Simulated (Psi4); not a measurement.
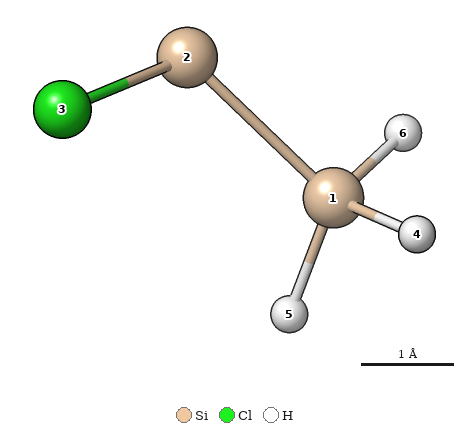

Figure 1. The input geometry (ball-and-stick view, seen at a tilt; atoms are numbered from 1 in the order of the input). Bond lengths as drawn: Cl–Si 2.08 Å, H–Si 1.46 to 1.47 Å and Si–Si 2.28 Å.

# Run report: Si2H3Cl (charge −1), single-point calculation

System: Si2H3Cl, charge −1, multiplicity 2.
Method: B2PLYP/6-311+G**, UKS (Psi4 1.11).

The geometry is that of the parent species in another charge or spin state. The geometry comes from this level: GFN2-xTB.

**The input (run.py)**
```python
import numpy as np
from ase.calculators.psi4 import Psi4
from ase.io import read

mol = read('clh3si2.xyz')
calc = Psi4(atoms=mol, method='b2plyp', basis='6-311+G**', memory='1600MB', num_threads=1, charge=-1, multiplicity=2, label='clh3si2', reference='uks')
calc.psi4.set_options({'puream': True, 'e_convergence': 1e-09, 'd_convergence': 1e-08, 'scf_type': 'pk', 'dft_radial_points': 99, 'dft_spherical_points': 590, 'num_frozen_docc': 15, 'maxiter': 200})
mol.calc = calc

print(f'energy: {mol.get_potential_energy():.6f} eV')
```

**File clh3si2.xyz**
```
6
ClH3Si2
Si    -0.516260     0.402560    -0.264740
Si     1.167530    -0.170130     1.165700
Cl     2.104480    -1.995100     0.807910
H     -0.142080     0.561030    -1.679180
H     -1.679700    -0.498310    -0.294360
H     -0.933970     1.699940     0.264670
```

Launched with:
```bash
python run.py
```

**What the program printed**
```
=> Loading Basis Set <=

    Name: 6-311+G**
    Role: ORBITAL
    Keyword: BASIS

         ---------------------------------------------------------
                                   SCF
                              UKS Reference
                        1 Threads,   1525 MiB Core
         ---------------------------------------------------------

  ==> Geometry <==

    Molecular point group: c1
    Full point group: C1

    Geometry (in Angstrom), charge = -1, multiplicity = 2:

       Center              X                  Y                   Z               Mass
    ------------   -----------------  -----------------  -----------------  -----------------
         SI          -1.463977825251     1.057054174485    -0.815433333898    27.976926534650
         SI           0.219812174749     0.484364174485     0.615006666102    27.976926534650
         CL           1.156762174749    -1.340605825515     0.257216666102    34.968852682000
         H           -1.089797825251     1.215524174485    -2.229873333898     1.007825032230
         H           -2.627417825251     0.156184174485    -0.845053333898     1.007825032230
         H           -1.881687825251     2.354434174485    -0.286023333898     1.007825032230

  Running in c1 symmetry.

  Rotational constants: A =      0.53113  B =      0.07146  C =      0.06430 [cm^-1]
  Rotational constants: A =  15922.84070  B =   2142.39804  C =   1927.55295 [MHz]
  Nuclear repulsion =  168.923116119163780

  Charge       = -1
  Multiplicity = 2
  Electrons    = 49
  Nalpha       = 25
  Nbeta        = 24

  ==> Algorithm <==

  SCF Algorithm Type is PK.
  DIIS enabled.
  MOM disabled.
  Fractional occupation disabled.
  Guess Type is SAD.
  Energy threshold   = 1.00e-09
  Density threshold  = 1.00e-08
  Integral threshold = 1.00e-12

  ==> Primary Basis <==

  Basis Set: 6-311+G**
    Blend: 6-311+G**
    Number of shells: 54
    Number of basis functions: 108
    Number of Cartesian functions: 111
    Spherical Harmonics?: true
    Max angular momentum: 2

  ==> DFT Potential <==

   => LibXC <=

    Version 7.1.2

   => Composite Functional: B2PLYP <=

    B2PLYP Double Hybrid Exchange-Correlation Functional

    Deriv               =              1
    GGA                 =           TRUE
    Meta                =          FALSE

    Exchange Hybrid     =           TRUE
    MP2 Hybrid          =           TRUE

   => Exchange Functionals <=

    0.4700     XC_GGA_X_B88

   => Exact (HF) Exchange <=

    0.5300               HF

   => Correlation Functionals <=

    0.7300     XC_GGA_C_LYP

   => MP2 Correlation <=

    0.2700       MP2

   => LibXC Density Thresholds  <==

    XC_GGA_C_LYP:  1.00E-14
    XC_GGA_X_B88:  1.00E-15

   => Molecular Quadrature <=

    Radial Scheme          =       TREUTLER
    Pruning Scheme         =           NONE
    Nuclear Scheme         =       TREUTLER

    Blocking Scheme        =         OCTREE
    BS radius alpha        =              1
    Pruning alpha          =              1
    Radial Points          =             99
    Spherical Points       =            590
    Total Points           =         337366
    Total Blocks           =           2519
    Max Points             =            256
    Max Functions          =             97
    Weights Tolerance      =       1.00E-15

  ==> Integral Setup <==

  Using in-core PK algorithm.
   Calculation information:
      Number of atoms:                   6
      Number of AO shells:              54
      Number of primitives:             94
      Number of atomic orbitals:       111
      Number of basis functions:       108

      Integral cutoff                 1.00e-12
      Number of threads:                 1

  Performing in-core PK
  Using 34650882 doubles for integral storage.
  We computed 847745 shell quartets total.
  Whereas there are 1103355 unique shell quartets.

  ==> DiskJK: Disk-Based J/K Matrices <==

    J tasked:                  Yes
    K tasked:                  Yes
    wK tasked:                  No
    Memory [MiB]:             1037
    Schwarz Cutoff:          1E-12

  Cached 14.3% of DFT collocation blocks in 0.103 [GiB].

  Minimum eigenvalue in the overlap matrix is 9.0194938269E-04.
  Reciprocal condition number of the overlap matrix is 1.3203506764E-04.
    Using symmetric orthogonalization.

  ==> Pre-Iterations <==

  SCF Guess: Superposition of Atomic Densities via on-the-fly atomic UHF (no occupation information).

   -------------------------
    Irrep   Nso     Nmo
   -------------------------
     A        108     108
   -------------------------
    Total     108     108
   -------------------------

  ==> Iterations <==

                        Total Energy        Delta E     RMS |[F,P]|

   @UKS iter SAD: -1039.99938959460928   -1.04000e+03   0.00000e+00
   @UKS iter   1: -1040.41073545083918   -4.11346e-01   4.38071e-03 ADIIS/DIIS
   @UKS iter   2: -1040.48337176313748   -7.26363e-02   2.64514e-03 ADIIS/DIIS
   @UKS iter   3: -1040.51923829249404   -3.58665e-02   2.35855e-04 ADIIS/DIIS
   @UKS iter   4: -1040.51982271817769   -5.84426e-04   9.40647e-05 DIIS
   @UKS iter   5: -1040.51994012739897   -1.17409e-04   2.70033e-05 DIIS
   @UKS iter   6: -1040.51995331059379   -1.31832e-05   9.78973e-06 DIIS
   @UKS iter   7: -1040.51995631931322   -3.00872e-06   3.94829e-06 DIIS
   @UKS iter   8: -1040.51995687784984   -5.58537e-07   1.81919e-06 DIIS
   @UKS iter   9: -1040.51995699239660   -1.14547e-07   7.55010e-07 DIIS
   @UKS iter  10: -1040.51995701883425   -2.64376e-08   3.04958e-07 DIIS
   @UKS iter  11: -1040.51995702403769   -5.20345e-09   1.10748e-07 DIIS
   @UKS iter  12: -1040.51995702471777   -6.80075e-10   4.37441e-08 DIIS
   @UKS iter  13: -1040.51995702481508   -9.73159e-11   1.71974e-08 DIIS
   @UKS iter  14: -1040.51995702482805   -1.29603e-11   6.30102e-09 DIIS
  Energy and wave function converged.

  ==> Post-Iterations <==

   Electrons on quadrature grid:
      Nalpha   =   24.9999998555 ; deviation = -1.445e-07
      Nbeta    =   23.9999997892 ; deviation = -2.108e-07
      Ntotal   =   48.9999996447 ; deviation = -3.553e-07

   @Spin Contamination Metric:   8.219177771E-03
   @S^2 Expected:                7.500000000E-01
   @S^2 Observed:                7.582191778E-01
   @S   Expected:                5.000000000E-01
   @S   Observed:                5.000000000E-01

    Orbital Energies [Eh]
    ---------------------

    Alpha Occupied:

       1A   -102.731645     2A    -67.036608     3A    -67.026089
       4A     -9.728548     5A     -7.367888     6A     -7.365271
       7A     -7.364080     8A     -5.445865     9A     -5.430134
      10A     -3.700217    11A     -3.700088    12A     -3.699252
      13A     -3.687274    14A     -3.683751    15A     -3.679987
      16A     -0.757652    17A     -0.470494    18A     -0.359270
      19A     -0.261128    20A     -0.251200    21A     -0.230904
      22A     -0.226328    23A     -0.208569    24A     -0.056127
      25A     -0.021943

    Alpha Virtual:

      26A      0.142777    27A      0.160106    28A      0.170243
      29A      0.171929    30A      0.180838    31A      0.194036
      32A      0.196710    33A      0.221814    34A      0.227768
      35A      0.243477    36A      0.244385    37A      0.256172
      38A      0.256800    39A      0.270407    40A      0.295427
      41A      0.334498    42A      0.353597    43A      0.430044
      44A      0.451153    45A      0.451442    46A      0.493044
      47A      0.500153    48A      0.508746    49A      0.570487
      50A      0.579864    51A      0.632518    52A      0.636719
      53A      0.682680    54A      0.696558    55A      0.712497
      56A      0.756431    57A      0.756728    58A      0.788445
      59A      0.840634    60A      0.885817    61A      0.931306
      62A      0.963703    63A      0.998364    64A      1.125088
      65A      1.129569    66A      1.163246    67A      1.165801
      68A      1.193317    69A      1.223363    70A      1.234346
      71A      1.300890    72A      1.455113    73A      1.469889
      74A      1.510374    75A      1.516978    76A      1.539483
      77A      1.569618    78A      1.595881    79A      1.687948
      80A      1.695916    81A      1.746433    82A      1.877222
      83A      1.897395    84A      1.915380    85A      2.183015
      86A      2.395617    87A      2.414267    88A      2.585214
      89A      2.599638    90A      2.699008    91A      2.860572
      92A      2.905808    93A      2.995250    94A      5.795172
      95A      5.979529    96A     10.147264    97A     11.860275
      98A     11.886753    99A     11.915947   100A     11.970148
     101A     11.970518   102A     11.988437   103A     26.370501
     104A     26.408288   105A     26.697305   106A    142.160950
     107A    142.385080   108A    217.293225

    Beta Occupied:

       1A   -102.731074     2A    -67.036771     3A    -67.022663
       4A     -9.727983     5A     -7.367628     6A     -7.363788
       7A     -7.363148     8A     -5.446045     9A     -5.426509
      10A     -3.700346    11A     -3.700219    12A     -3.699565
      13A     -3.682017    14A     -3.678348    15A     -3.673141
      16A     -0.753506    17A     -0.463566    18A     -0.340636
      19A     -0.257933    20A     -0.242780    21A     -0.226652
      22A     -0.213719    23A     -0.199339    24A     -0.042599

    Beta Virtual:

      25A      0.142959    26A      0.143239    27A      0.160876
      28A      0.170695    29A      0.174475    30A      0.182650
      31A      0.194955    32A      0.206326    33A      0.224970
      34A      0.229470    35A      0.249147    36A      0.249171
      37A      0.260924    38A      0.273032    39A      0.274683
      40A      0.297688    41A      0.337401    42A      0.354064
      43A      0.435822    44A      0.451044    45A      0.453234
      46A      0.502803    47A      0.512943    48A      0.519773
      49A      0.578744    50A      0.582337    51A      0.634743
      52A      0.640560    53A      0.689725    54A      0.697777
      55A      0.716480    56A      0.764017    57A      0.767404
      58A      0.793825    59A      0.869392    60A      0.888661
      61A      0.952715    62A      0.987261    63A      1.006692
      64A      1.126008    65A      1.134688    66A      1.167989
      67A      1.169763    68A      1.197532    69A      1.225209
      70A      1.246335    71A      1.304211    72A      1.457087
      73A      1.470446    74A      1.519708    75A      1.534224
      76A      1.542026    77A      1.573405    78A      1.597542
      79A      1.690989    80A      1.702851    81A      1.749920
      82A      1.878744    83A      1.900384    84A      1.917249
      85A      2.185239    86A      2.399225    87A      2.415345
      88A      2.589033    89A      2.600129    90A      2.700522
      91A      2.864919    92A      2.906400    93A      2.998539
      94A      5.800985    95A      5.980372    96A     10.148223
      97A     11.874991    98A     11.888076    99A     11.916663
     100A     11.970141   101A     11.971850   102A     11.988386
     103A     26.372046   104A     26.408557   105A     26.697697
     106A    142.163263   107A    142.385211   108A    217.293641

    Final Occupation by Irrep:
              A
    DOCC [    24 ]
    SOCC [     1 ]
    NA   [    25 ]
    NB   [    24 ]

  @UKS Final Energy: -1040.51995702482805

   => Energetics <=

    Nuclear Repulsion Energy =            168.9231161191637796
    One-Electron Energy =               -1785.7094930082569135
    Two-Electron Energy =                 610.3387913579362021
    DFT Exchange-Correlation Energy =     -34.0723714936709925
    Empirical Dispersion Energy =           0.0000000000000000
    VV10 Nonlocal Energy =                  0.0000000000000000
    Total Energy =                      -1040.5199570248280452

  UHF NO Occupations:
  HONO-2 :   23  A 1.9997882
  HONO-1 :   24  A 1.9963591
  HONO-0 :   25  A 1.0000000
  LUNO+0 :   26  A 0.0036409
  LUNO+1 :   27  A 0.0002118
  LUNO+2 :   28  A 0.0001431
  LUNO+3 :   29  A 0.0000425

Computation Completed

Properties will be evaluated at   0.000000,   0.000000,   0.000000 [a0]

Properties computed using the SCF density matrix

 Multipole Moments:

 ------------------------------------------------------------------------------------
     Multipole            Electronic (a.u.)      Nuclear  (a.u.)        Total (a.u.)
 ------------------------------------------------------------------------------------

 L = 1.  Multiply by 2.5417464519 to convert [e a0] to [Debye]
 Dipole X            :          6.1219633           -6.3348639           -0.2129006
 Dipole Y            :         -5.3351610            4.7539847           -0.5811763
 Dipole Z            :          2.7090304           -3.3906223           -0.6815918
 Magnitude           :                                                    0.9206845

 ------------------------------------------------------------------------------------

	total time  =         37 seconds =       0.62 minutes

   => Loading Basis Set <=

    Name: (6-311+G** AUX)
    Role: RIFIT
    Keyword: DF_BASIS_MP2

	 --------------------------------------------------------
	                          DF-MP2
	      2nd-Order Density-Fitted Moller-Plesset Theory
	              UMP2 Wavefunction,   1 Threads

	 --------------------------------------------------------

	 --------------------------------------------------------
	                 NBF =   108, NAUX =   531
	 --------------------------------------------------------
	   CLASS    FOCC     OCC    AOCC    AVIR     VIR    FVIR
	   ALPHA      15      25      10      83      83       0
	    BETA      15      24       9      84      84       0
	 --------------------------------------------------------

	-----------------------------------------------------------
	 ==================> DF-MP2 Energies <====================
	-----------------------------------------------------------
	 Reference Energy          =   -1040.5199570248280452 [Eh]
	 Singles Energy            =      -0.0000000000000000 [Eh]
	 Same-Spin Energy          =      -0.0891773913997390 [Eh]
	 Opposite-Spin Energy      =      -0.3120310693741523 [Eh]
	 Correlation Energy        =      -0.4012084607738913 [Eh]
	 Total Energy              =   -1040.9211654856019322 [Eh]
	-----------------------------------------------------------
	 ================> DF-SCS-MP2 Energies <==================
	-----------------------------------------------------------
	 SCS Same-Spin Scale       =       0.3333333333333333 [-]
	 SCS Opposite-Spin Scale   =       1.2000000000000000 [-]
	 SCS Same-Spin Energy      =      -0.0297257971332463 [Eh]
	 SCS Opposite-Spin Energy  =      -0.3744372832489828 [Eh]
	 SCS Correlation Energy    =      -0.4041630803822291 [Eh]
	 SCS Total Energy          =   -1040.9241201052102497 [Eh]
	-----------------------------------------------------------

    B2PLYP Energy Summary
    ---------------------
    DFT Reference Energy                  = -1040.5199570248280452
    Scaled MP2 Correlation                =    -0.1083262844089506
    @Final double-hybrid DFT total energy = -1040.6282833092370765

	total time  =          1 seconds =       0.02 minutes
```

**Standard output**
```
energy: -28316.937925 eV
```

**Key numbers**

```json
{"quantity": "outcome", "value": "converged"}
{"quantity": "total energy", "value": "−1040.628283 hartree"}
{"quantity": "SCF energy", "value": "−1040.519957 hartree"}
{"quantity": "basis functions", "value": "108"}
{"quantity": "⟨S²⟩", "value": "0.758"}
{"quantity": "hardware", "value": "1 thread of AMD EPYC (Zen 3), 192 GiB of memory available, shared host"}
{"quantity": "wall time", "value": "41 s"}
{"quantity": "peak memory", "value": "0.6 GiB"}
```
